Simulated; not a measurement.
**Doping BeNi (Pm-3m) with electrons and holes**

Wanted: the effect of band filling on phonon scattering in BeNi (Pm-3m).

Method: DFT PBEsol, scalar-relativistic, plane waves, PAW; PAW set soft_1.

**1. Set-up**

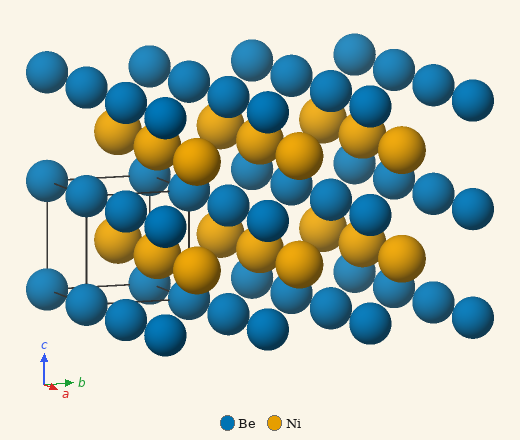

The starting structure, seen slightly off an axis (beryllium blue, nickel orange). 3×3×2 cells are drawn. Some periodic images of atoms are drawn too.

**2. Relaxation**

Lattice constant and positions set the bands and the force constants, so the cell is relaxed first.

Input file input.yaml:

```yaml
crystal:
  lattice:
    - [2.58699959, 0.0, 0.0]
    - [0.0, 2.58699959, 0.0]
    - [0.0, 0.0, 2.58699959]
  atoms:
    - { symbol: Be, position: [0.0, 0.0, 0.0] }
    - { symbol: Ni, position: [0.5, 0.5, 0.5] }
kpoints:
  mp_grid: { grid: [12, 12, 12] }
hamiltonian:
  xc: pbesol
  pseudopotentials: { kind: paw, paw: { folder: soft_1 }, xc_functional: pbe }
scf:
  occupations: { method: gaussian, width: 0.1 }
output:
  forces: true
  stress: true
  eigenvalues: true
relax:
  adjacent_minimum: "off"
  f_tol: 0.005
  max_steps: 80
  cell: { stress_tol: 0.05 }
```

Launch:

```console
dft run input.yaml --threads 4 --pin off --max-ram 12288MiB --backend cpu --events-out ev --progress --plain --runs-dir out
```

Numbers of over 12 decimals in the logs are rounded to 6 here.

What it wrote:

```text
[the first part of the log is left out]
  E_xc         = -134.003967
  E_vxc        = -168.216636  (∫ρ·V_xc dr)
  E_paw        = -1677.939915  (= ΣΔE_a)
  E_vpaw       = -597.199133  (= ΣTr[D̂ρ^β])
  E_aug_tail   = 0.000949  (compensation charges beyond the density's cutoff)
  E_ewald      = -2755.037249
  E_core_change = 0.206821  (= ΣΔE_core)
  E_smearing   = -0.006740  (= −TS)
  E_closure    = 0.000000  (closes the sum)
  Σ components = -5896.311918   (vs F -5896.311918, Δ=0.00e0)
--- Forces (eV/Å), atoms counted from 1 ---
  atom   1  Be    -0.00000000     0.00000000     0.00000000
  atom   2  Ni    -0.00000000     0.00000000    -0.00000000
  max |Σ_I F_I| component: 8.43e-30 eV/Å
--- Stress (GPa, compression-positive) ---
        0.003100      -0.000000       0.000000
       -0.000000       0.003100      -0.000000
        0.000000      -0.000000       0.003100
  P = ⅓ Tr σ = 0.0031 GPa (0.031 kbar)
--- Band table (eV; the first three rows and the last of 84) ---
  k-point 0: bands = ["-88.1940", "-48.6993", "-48.6993", "-48.6993", "4.5702", "11.4156", "11.4156", "13.7864", "13.7864", "13.7864", "22.0991", "22.0991", "22.0991", "29.4382"]
  k-point 1: bands = ["-88.1935", "-48.7048", "-48.6988", "-48.6988", "4.7123", "11.4306", "11.4438", "13.7010", "13.7010", "13.7923", "21.2515", "22.3249", "22.3249", "29.4697"]
  k-point 2: bands = ["-88.1922", "-48.7198", "-48.6976", "-48.6976", "5.1307", "11.4515", "11.5216", "13.4809", "13.4809", "13.8082", "19.5086", "22.9651", "22.9651", "29.5637"]
  k-point 83: bands = ["-88.1725", "-48.7643", "-48.7643", "-48.7643", "10.3704", "10.3704", "10.3704", "14.4162", "14.4162", "20.7875", "20.7875", "20.7875", "21.2999", "21.2999"]
--- Relaxed structure (3 steps of the walk, 3 accepted, 1 SCFs on fresh bases) ---
  F+E_penalty+E_count = -5896.31191830 eV   max|allowed force component| = 4.199e-30 eV/Å   (the final SCF, on the basis selected at the relaxed cell)
  cell:  # Å, volume = 17.2324 Å³
    - [2.582945, 0, 0]
    - [0, 2.582945, 0]
    - [0, 0, 2.582945]
  atoms:
    - { symbol: Be, position: [0, 0, 0] }
    - { symbol: Ni, position: [0.5, 0.5, 0.5] }
```

Run time: 1.5 s. Hardware: 4 threads of INTEL XEON PLATINUM 8581C at 2.10GHz (Emerald Rapids), shared host; peak memory 0.37 GiB.

This run has no spin polarisation, although Ni can carry a moment.

Relaxation path:

```tsv
step	energy less that of the first step (eV)	largest force component (eV/Å)	pressure (GPa)	volume (Å³)
1	0.0000	0.0000	-0.92	17.31
2	-0.0002	0.0000	-0.49	17.28
3	-0.0003	0.0000	0.00	17.23
4	-0.0002	0.0000	0.00	17.23
```

The log counts 1 steps on a newly chosen plane-wave basis, not all of them marked here; energy and pressure can jump at such steps.

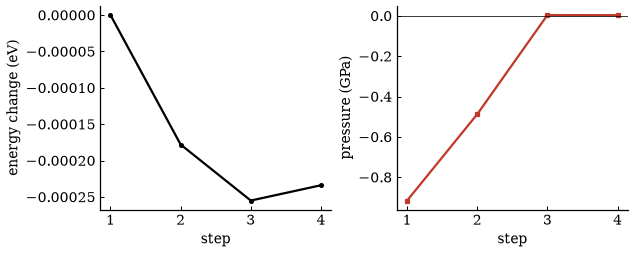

Energy and pressure along the relaxation.

```tsv
conventional cell, symmetrised	before	after	change
a (Å)	2.587	2.583	-0.2 %
b (Å)	2.587	2.583	-0.2 %
c (Å)	2.587	2.583	-0.2 %
volume (Å³/atom)	8.66	8.62	-0.5 %
```

Final coordinates:

```
Be Ni
1.0
     2.58295    0.00000    0.00000
     0.00000    2.58295    0.00000
     0.00000    0.00000    2.58295
Be Ni
1 1
Direct
  0.00000 0.00000 0.00000
  0.50000 0.50000 0.50000
```

This step gave:

| Item | Value |
| --- | --- |
| pressure | 0.003100 GPa |
| volume per atom | 8.616 Å³/atom |
| metallic on mesh | yes |
| gap on the k-mesh | 0 eV |

The largest force is now zero by symmetry and the largest stress component 0.0031 GPa, small enough for phonons.

**3. Electron–phonon run: q 3×3×3, k 9×9×9, scattering 12×12×12**

Phonons, couplings and the Boltzmann equation in one run.

Input file input.yaml:

```yaml
crystal:
  lattice:
    - [2.5829451623, 0.0, 0.0]
    - [0.0, 2.5829451623, 0.0]
    - [0.0, 0.0, 2.5829451623]
  atoms:
    - { symbol: Be, position: [0.0, 0.0, 0.0] }
    - { symbol: Ni, position: [0.5, 0.5, 0.5] }
kpoints:
  mp_grid: { grid: [9, 9, 9] }
hamiltonian:
  xc: pbesol
  pseudopotentials: { kind: paw, paw: { folder: soft_1 }, xc_functional: pbe }
scf:
  occupations: { method: methfessel_paxton, width: 0.2 }
output:
  eigenvalues: true
phonons:
  method: dfpt
  qmesh: [3, 3, 3]
  temperatures: { t_max: 1000, t_step: 50 }
  qpath:
    path:
      - [[0.0, 0.0, 0.0], [0.0, 0.5, 0.0], [0.5, 0.5, 0.0], [0.0, 0.0, 0.0], [0.5, 0.5, 0.5], [0.0, 0.5, 0.0]]
      - [[0.5, 0.5, 0.5], [0.5, 0.5, 0.0]]
    npoints: 10
  electrical_resistivity:
    mesh: [12, 12, 12]
    temperatures: [20.0, 50.0, 77.0, 100.0, 150.0, 200.0, 300.0, 400.0, 600.0, 800.0]
```

What it wrote:

```text
[...]
Crystal: 2 atoms, lattice volume = 17.232 Å³
Basis set: ecut = 420 eV, 341 PW (Γ), exchange–correlation on 36×36×36 points (8 copies of the dense FFT grid, shifted against one another)
Bands: 14, of which v1, the nominal top of the filled ones, is band 10 counted from 1 (9 counted from 0)
Symmetry: 48 space group operations
k-points: 35 of 729
[...]
SCF iter   1: F=—  HF=-5896.352873 eV  |F-HF|=—  |Δ(HF+E_count)|=         —  Δρ=3.28e-2  dr2=9.24e-2  ethr=3.10e-3  ⟨swp⟩=4.5  Hψ=2299  notcnv=0
[...]
SCF iter   8: F=-5896.305359 eV  HF=-5896.305359 eV  |F-HF|=2.73e-12  |Δ(HF+E_count)|=  1.36e-10  S|Δr|=    0.00e0  Δρ=1.18e-7  dr2=1.33e-12  ethr=1.00e-12  ⟨swp⟩=4.5  Hψ=2304  notcnv=0
SCF 1 converged in 8 iterations: F = -5896.305359 eV  dr2 = 1.33e-12
[...]
iter 1 solved again at ethr=3.20e-8 eV; its pass at ethr=3.10e-3 eV (dr2=6.39e-6 eV) is discarded
SCF iter   1: F=—  HF=-5896.305352 eV  |F-HF|=—  |Δ(HF+E_count)|=         —  Δρ=2.72e-7  dr2=4.85e-12  ethr=3.20e-8  ⟨swp⟩=3.0  Hψ=3711  notcnv=0
eigensolver tolerance schedule: the retry pair's looser diagonalisation over-reported the residual by 1318481.68 of it (diagonalisation noise at an unbounded share of the residual, at the tolerance the schedule requests for it); recorded, not acted on — ethr = c·dr2/N_el stays at c = 1.0e-1
[...]
SCF iter   2: F=—  HF=-5896.305359 eV  |F-HF|=—  |Δ(HF+E_count)|=   7.10e-6  S|Δr|=    0.00e0  Δρ=3.45e-7  dr2=9.90e-12  ethr=1.00e-12  ⟨swp⟩=6.2  Hψ=2145  notcnv=0
SCF iter   3: F=-5896.305359 eV  HF=-5896.305359 eV  |F-HF|=9.09e-13  |Δ(HF+E_count)|=  9.09e-13  S|Δr|=    0.00e0  Δρ=1.84e-7  dr2=2.74e-12  ethr=1.00e-12  ⟨swp⟩=1.0  Hψ=1122  notcnv=0
SCF 2 converged in 3 iterations: F = -5896.305359 eV  dr2 = 2.74e-12
phonons: the bands overlap, so this run is a metal and interpolates without the dipole-dipole term. If the crystal is really an insulator or semiconductor, its LO-TO splitting is missing
NSCF: frozen V_eff on 35 k-points
[...]
DFPT response loops at q = (0, 0, 0) (fractional): preconditioner auto → Kerker (q_TF=auto, 2.797 Å⁻¹) (partly filled bands, converged f_vac=0.000); β = 1.00, the filter's whole step (`scf.mixing.beta` (0.50) is not read by the response loops under this deck's `scf.mixing.preconditioner`; to damp them name `kerker` or `kerker_dos`, under which they read `scf.mixing.beta`, and type it under 1.00, their step now; both keys bind the ground state too); Broyden in place of MSR1
[...]
SCF iter   1: F=—  HF=-5896.352873 eV  |F-HF|=—  |Δ(HF+E_count)|=         —  Δρ=3.28e-2  dr2=9.24e-2  ethr=3.10e-3  ⟨swp⟩=4.5  Hψ=2299  notcnv=0
[...]
SCF iter   8: F=-5896.305359 eV  HF=-5896.305359 eV  |F-HF|=5.46e-12  |Δ(HF+E_count)|=  1.36e-10  S|Δr|=    0.00e0  Δρ=1.18e-7  dr2=1.34e-12  ethr=1.00e-12  ⟨swp⟩=1.9  Hψ=1500  notcnv=0
SCF 3 converged in 8 iterations: F = -5896.305359 eV  dr2 = 1.34e-12
[...]
SCF converged after 8 iterations
Stability not checked: this state was not tested for a lower state beside it, because cold or Methfessel-Paxton smearing, or corrected tetrahedra, fill the levels in a way that the test cannot read (fill_not_monotonic; see scf.lower_state_search)
Free energy (F): -5896.305359 eV
[...]
Internal energy: -5896.303325 eV  (E = F + TS)
E sigma→0 (E₀):  -5896.304851 eV
Entropy (-TS):   -0.002034 eV (-1.017 meV/atom)
Fermi energy:    15.207573 eV
[...]
--- Band table (eV; the first three rows and the last of 35) ---
  k-point 0: bands = [... 6 lower, 11.4237, 13.7937, 13.7937, 13.7937, 22.0997, 22.0997, 22.0997, 29.4410]
  k-point 1: bands = [... 6 lower, 11.4731, 13.6461, 13.6461, 13.8039, 20.7155, 22.4968, 22.4968, 29.4967]
  k-point 2: bands = [... 6 lower, 11.6004, 13.3053, 13.3053, 13.8297, 18.2928, 23.5807, 23.5807, 29.6606]
  k-point 34: bands = [... 6 lower, 10.4756, 14.2772, 14.2772, 18.3948, 20.0088, 20.0088, 22.5119, 22.5119]
--- Phonons (Γ-DFPT): 2 representative perturbations + reference (Σ response iterations 9) ---
  ASR residual: 3.753e-5 → 0.000e0 eV/Å²; symmetrization residual: 5.505e-8 eV/Å²
  ASR residual per site (eV/Å²): 2.80e-5 3.75e-5
  Γ frequencies (cm⁻¹): 0.00 0.00 0.00 502.16 502.16 502.16
--- Phonons (arbitrary-q DFPT): 4 irreducible q on the 3×3×3 mesh ---
  q = [0.0000, 0.0000, 0.0000] (star 1, of the zone-centre solve; hermiticity 1.52e-8, symmetrization 1.34e-12): 0.00 0.00 0.00 502.16 502.16 502.16
  q = [0.0000, 0.0000, 0.3333] (star 6, 4 solved perturbations in 720 linear systems a pass and spin channel, the states on 225 of 729 k-point pairs; hermiticity 5.47e-9, symmetrization 9.58e-13): 171.26 171.26 237.92 505.72 505.85 505.85
[...]
q = [0.3333, 0.3333, 0.3333] (star 8, 2 solved perturbations on 405 of 729 k-point pairs; hermiticity 5.43e-9, symmetrization 1.52e-12): 226.82 226.82 228.70 498.00 501.97 501.97
  sum rule: each row above includes the acoustic sum rule's correction from the zone centre's row sums; it moved no ω² by more than (0.92 cm⁻¹)²
  mesh force constants: q→R imaginary residual 1.40e-16; ASR residual 3.753e-5 → 0.000e0 eV/Å²; symmetrization residual 8.882e-15 eV/Å²
  interpolated dispersion: 62 rows × 6 modes
  density of states and harmonic sums: on the 24×24×24 q-mesh, interpolated from the force constants of a 3×3×3 supercell (no non-analytic term)
  largest difference from the sums on the solved wave vectors: F 2.13e-2 eV, S 3.09e-5 and C_V 9.56e-6 eV/K
  zero-point energy: 0.130247 eV/cell   skipped modes (ω ≤ 0): 3   left out of the sums: 3.62e-5 of the cell's modes: C_V's classical limit lies that fraction below 3 k_B per atom; for a crystal, a wire or a layer, F and S can be off by more, and a phonons.interpolated_qmesh denser along its periods is the remedy for the sampling
--- Electrical resistivity: potentials and phonons of a 3×3×3 supercell ---
  scattering by harmonic phonons alone, with no dipole-dipole term; scattering by other electrons, impurities, surfaces and spin disorder is left out, and so is spin–orbit coupling
  the resistivity is that of a variational response, whose dependence on the energy is improved iteratively
  at the Fermi level of each mesh (of a tensor a third of its trace):
           mesh   spin    states/(eV spin)  plasma energy (eV)         λ      λ_tr    ħω_log (meV)
       12×12×12                     2.0217              6.2799    0.3690    0.8473          23.591
          6×6×6                     0.9121              5.5208    0.2230    0.4914          32.383
          3×3×3                     0.1844              6.5006    0.1431    0.1864          35.230
  resistivity on the deck's mesh, µΩ·cm:
     T (K)       trace/3  mesh converged            xx            yy            zz    lowest order   relaxation time
     20.00     8.9821e-4              no     8.9821e-4     8.9821e-4     8.9821e-4       4.3976e-2         1.6732e-3
     50.00     9.0831e-2              no     9.0831e-2     9.0831e-2     9.0831e-2       3.9629e-1         1.0133e-1
     77.00     4.8941e-1              no     4.8941e-1     4.8941e-1     4.8941e-1        1.1036e0         4.9593e-1
    100.00      1.0632e0              no      1.0632e0      1.0632e0      1.0632e0        1.8556e0          1.0345e0
    150.00      2.6856e0              no      2.6856e0      2.6856e0      2.6856e0        3.6404e0          2.5259e0
    200.00      4.5004e0              no      4.5004e0      4.5004e0      4.5004e0        5.4787e0          4.2002e0
    300.00      8.0678e0              no      8.0678e0      8.0678e0      8.0678e0        9.0320e0          7.5065e0
    400.00      1.1273e1              no      1.1273e1      1.1273e1      1.1273e1        1.2334e1          1.0468e1
    600.00      1.6769e1              no      1.6769e1      1.6769e1      1.6769e1        1.8394e1          1.5496e1
    800.00      2.1584e1              no      2.1584e1      2.1584e1      2.1584e1        2.4030e1          1.9843e1
  mean free path at 20 K (of a tensor a third of its trace): 248030 nm by what each carries, 88570 by the Fermi surface alone
[...]
the resistivity times a path that all electrons share, by the Fermi surface of the deck's mesh alone (a third of the trace): 7.955e-16 Ω·m²
  not converged in the mesh (λ; λ_tr; the resistivity at 20 K by 57.63 %; the resistivity at 50 K by 60.85 %; the resistivity at 77 K by 70.67 %; the resistivity at 100 K by 67.83 %; the resistivity at 150 K by 60.10 %; the resistivity at 200 K by 57.46 %; the resistivity at 300 K by 56.29 %; the resistivity at 400 K by 55.54 %; the resistivity at 600 K by 53.31 %; the resistivity at 800 K by 51.52 %): between neighb [...]
  vibrations of 27 cells: unjudged by the run; compare a larger repeat
  the changes of the potential over all sites missed a rigid shift's by 0.00 % (the site terms' by 0.01 %)
  at the force constants' own smearing the fine mesh and the k-points of their solves give squared frequencies that differ by 4.8 % of the larger at the most, at (0, 0.3333, 0.3333)
```

Run time: 59 s. Hardware: 4 threads; peak memory 2.5 GiB; 3.7 min of CPU time.

Numbers from this step:

```
zero point energy                                                              : 0.1302 eV/cell
share of imaginary modes in the plain interpolation between solved wavevectors : 0
highest frequency, solved or plainly interpolated                              : 511.9 cm⁻¹
Debye temperature (second moment)                                              : 710 K
resistivity at 300 K                                                           : 8.068 μΩ cm
coupling constant λ                                                            : 0.369
density of states at the Fermi level                                           : 2.022 states/eV a spin and cell
log mean phonon energy ħω_log                                                  : 23.59 meV
transport coupling constant λ_tr                                               : 0.8473, 0.8473, 0.8473 (xx, yy, zz)
Drude plasma energy                                                            : 6.28, 6.28, 6.28 eV (xx, yy, zz)
resistivity times mean free path                                               : 7.955, 7.955, 7.955 × 10⁻¹⁶ Ω m² (xx, yy, zz)
second-moment phonon energy ħω₂                                                : 35.75 meV, from the broadened α²F curve
coupling λ by branch                                                           : 0.123, 0.0838, 0.0762, 0.0217, 0.0165, 0.0481 (branches by rank of frequency)
```

Solved on the 3×3×3 mesh alone; all other wavevectors are interpolated. Phonon branches along the path, in cm⁻¹:

```tsv
point	branch 1	branch 2	branch 3	branch 4	branch 5	branch 6
Γ	0	0	0	502	502	502
X	196	196	273	508	508	508
M	170	170	209	485	499	499
Γ	0	0	0	502	502	502
R	254	254	254	512	512	512
X	196	196	273	508	508	508
jump to R	254	254	254	512	512	512
M	170	170	209	485	499	499
```

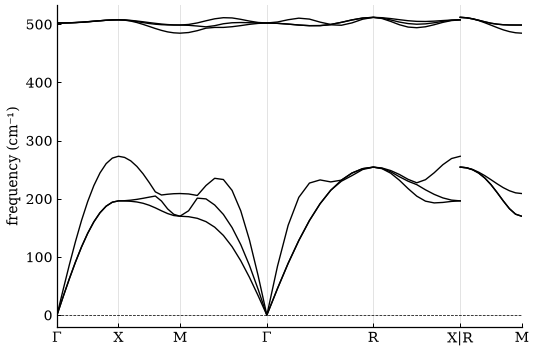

Phonon branches along the path.

The Eliashberg function α²F has structure finer than the step of the table below, so its rows give means over 5 meV, whole bins alone (the curve runs from 0.25 to 63.7 meV). Peaks (meV: height): α²F 23.2: 0.303, 62.7: 1.32; α²F tr 23.2: 0.912, 62.7: 3.98.

Table of Eliashberg function α²F by phonon energy; means over each step:

```tsv
phonon energy (meV)	α²F	α²F tr
5	0.0113	0.0201
10	0.0395	0.0636
15	0.0481	0.0863
20	0.0934	0.231
25	0.227	0.489
30	0.161	0.433
35	4.5e-4	0.00223
40	0	0
45	0	0
50	0	0
55	0	0
60	0.268	0.729
```

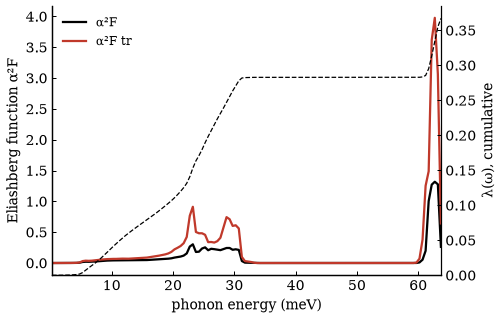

Eliashberg function α²F against phonon energy. The dashed line is the running λ.

Phonon-limited, linearised Boltzmann equation on a 12x12x12 mesh. Resistivity, along x against temperature:

```tsv
temperature (K)	resistivity, along x (μΩ cm)
20	9.0e-4
50	0.0908
77	0.489
100	1.06
150	2.69
200	4.5
300	8.07
400	11.3
600	16.8
800	21.6
```

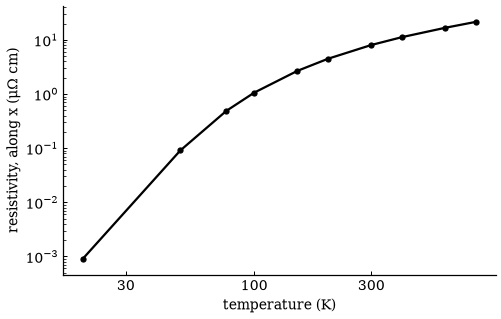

Resistivity, along x against temperature.

Resistivity, by row:

```tsv
T (K)	ρ_xx (μΩ cm)	ρ_yy	ρ_zz	ρ by Ziman's lowest order, mean	ρ by relaxation times, mean	within 2 % of the coarser mesh
20	8.98e-4	8.98e-4	8.98e-4	0.04398	0.001673	no
50	0.09083	0.09083	0.09083	0.3963	0.1013	no
77	0.4894	0.4894	0.4894	1.104	0.4959	no
100	1.063	1.063	1.063	1.856	1.035	no
150	2.686	2.686	2.686	3.64	2.526	no
200	4.5	4.5	4.5	5.479	4.2	no
300	8.068	8.068	8.068	9.032	7.506	no
400	11.27	11.27	11.27	12.33	10.47	no
600	16.77	16.77	16.77	18.39	15.5	no
800	21.58	21.58	21.58	24.03	19.84	no
```

Some points of the scattering mesh along the symmetry lines, up to three branches each (those of largest λ), at most 39 rows; the frequencies are those of the scattering step, which can differ from the solved and plainly interpolated ones; single rows converge slowly. Mode couplings:

```tsv
q1	q2	q3	branch	ħω (meV)	λ_q	half width (meV)
0	0.3333	0	1	21.12	0.00669	0.0189
0	0.3333	0	3	29.57	0.0796	0.442
0	0.3333	0	6	62.73	0.523	13.1
0.1667	0.5	0	1	23.52	0.142	0.498
0.1667	0.5	0	2	24.68	0.0182	0.0704
0.1667	0.5	0	6	63.32	0.0441	1.12
0.5	0.5	0	1	22.62	0.0977	0.317
0.5	0.5	0	2	22.62	0.0977	0.317
0.5	0.5	0	5	61.81	0.0125	0.302
0.1667	0.1667	0	1	12.68	0.0274	0.028
0.1667	0.1667	0	3	23.46	0.331	1.16
0.1667	0.1667	0	6	62.75	0.962	24.1
0.25	0.25	0.25	3	28.9	0.00373	0.0198
0.25	0.25	0.25	4	61.9	0.0034	0.0828
0.25	0.25	0.25	6	62.35	0.00452	0.112
0.4167	0.5	0.4167	1	30.35	0.151	0.885
0.4167	0.5	0.4167	2	30.85	0.173	1.04
0.4167	0.5	0.4167	3	30.86	0.217	1.31
0.0833	0.5	0.0833	1	23.54	0.191	0.672
0.0833	0.5	0.0833	2	23.99	0.095	0.347
0.0833	0.5	0.0833	6	63.81	0.0699	1.81
0.5	0.5	0.3333	1	29.72	0.234	1.31
0.5	0.5	0.3333	2	30.38	0.188	1.11
0.5	0.5	0.3333	3	30.38	0.188	1.11
0.5	0.5	0	1	22.62	0.0977	0.317
0.5	0.5	0	2	22.62	0.0977	0.317
0.5	0.5	0	5	61.81	0.0125	0.302
```

Largest shares of lambda; single rows converge slowly. Strongest modes:

```tsv
q1	q2	q3	star	branch	ħω (meV)	λ_q	half width (meV)
0	0.08333	0.08333	12	1	4.776	3.484	0.5047
0	0	0.08333	6	3	7.8	4.566	1.764
0.1667	0.4167	0.4167	24	2	26.27	0.8913	3.908
0	0	0.1667	6	3	16.76	3.41	6.084
0	0.08333	0.1667	24	5	62.12	0.534	13.09
0	0	0.1667	6	4	61.74	2.076	50.26
0	0.08333	0.1667	24	1	10.68	0.508	0.3684
0.08333	0.08333	0.08333	8	2	7.87	1.493	0.5872
```

300 K. Cumulative share of the conductivity, along x against mean free path:

```tsv
mean free path (nm)	cumulative share of the conductivity, along x
1.12	0.00227
1.41	0.00313
1.78	0.00382
2.24	0.00668
3.16	0.0187
3.98	0.0274
5.01	0.0607
6.31	0.119
7.94	0.228
10	0.337
14.1	0.501
17.8	0.642
22.4	0.82
28.2	0.984
```

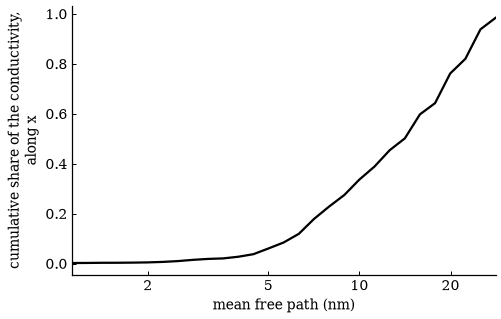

Cumulative share of the conductivity, along x, plotted against mean free path.

Resistivity by mesh:

```tsv
mesh	T (K)	mean rho (μΩ cm)
12x12x12	20	8.98e-4
12x12x12	300	8.068
12x12x12	800	21.58
6x6x6	20	3.81e-4
6x6x6	300	12.61
6x6x6	800	32.71
3x3x3	20	1.16e-5
3x3x3	300	3.985
3x3x3	800	12.98
```

Harmonic. Thermo, by row:

```tsv
T (K)	F_vib (meV/atom)	S (J/mol-atom/K)	C_V (J/mol-atom/K)
0	65.12	0	0
50	65.07	0.467	1.644
100	64.18	3.282	7.068
150	61.52	7.045	11.64
200	56.86	10.9	15.16
250	50.25	14.57	17.66
300	41.81	17.95	19.41
350	31.7	21.04	20.64
400	20.05	23.86	21.52
450	7.01	26.43	22.16
500	-7.31	28.79	22.64
550	-22.8	30.97	23.01
600	-39.38	32.98	23.3
650	-56.96	34.86	23.53
700	-75.49	36.61	23.72
750	-94.89	38.25	23.87
800	-115.1	39.8	23.99
850	-136.1	41.26	24.1
900	-157.9	42.63	24.19
950	-180.3	43.95	24.26
1000	-203.4	45.19	24.33
```

No LO-TO term; unit eigenvectors of the mass-weighted matrix. The modes at Γ (shares of kinetic energy by element, %):

```tsv
mode	frequency (cm⁻¹)	symmetry	Be %	Ni %
1	0.0	T1u	13	87
2	0.0	T1u	13	87
3	0.0	T1u	13	87
4	502.2	T1u	87	13
5	502.2	T1u	87	13
6	502.2	T1u	87	13
```

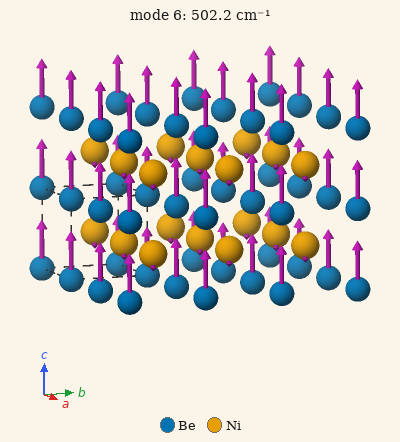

Displacement patterns of mode 6 at Γ; arrows are exaggerated. 3×3×2 cells are drawn. Some periodic images of atoms are drawn too.

By its own test the run is not converged in the mesh. λ = 0.369 and 8.07 μΩ cm at 300 K. The run's own test puts 56 % between its two finest meshes on the component of the resistivity at 300 K that moves most, so it is not converged. By the run's own test λ moves by 40 % between its two finest scattering meshes.

(Continued in part 2 of 4.)

[Logs are printed without paths, hosts, clocks, repeated set-up lines and the standing remarks that a program may print on its own settings, such as how far it seeks lower states.]

[Hosts, paths, dates, database ids (printed as entryN), source tags and the programs' standing remarks are cut or masked in the printed files.]
